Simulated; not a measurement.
# Bands of 1T-MgI₂ bilayer along high-symmetry lines

1T-MgI₂ bilayer; a = 4.128 Å in the plane. These bands were taken from a PBE calculation by the program (a plane-wave cutoff of 420 eV and 12 × 12 × 1 k-points). Zero is the top of the valence band.

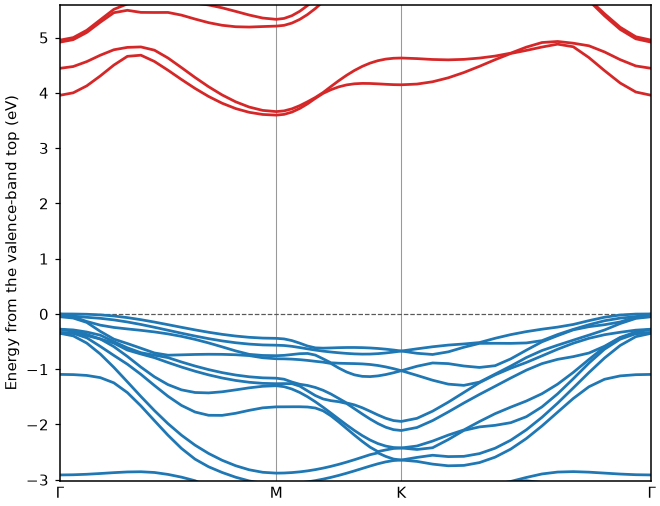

Along this path the valence-band top lies at Γ and the conduction-band bottom at M. The gap between them is 3.60 eV and indirect; the smallest vertical gap is 3.96 eV, at Γ. PBE as a rule gives too small a gap, so the measured one is probably larger. Spin–orbit coupling is left out.

Measured cost: 31 s on 4 threads of Intel Xeon at 2.70GHz, shared host (SCF, bands and DOS, PBE-D3(BJ), MgI2, 6 atoms, k-mesh 12×12×1, cutoff 420 eV).
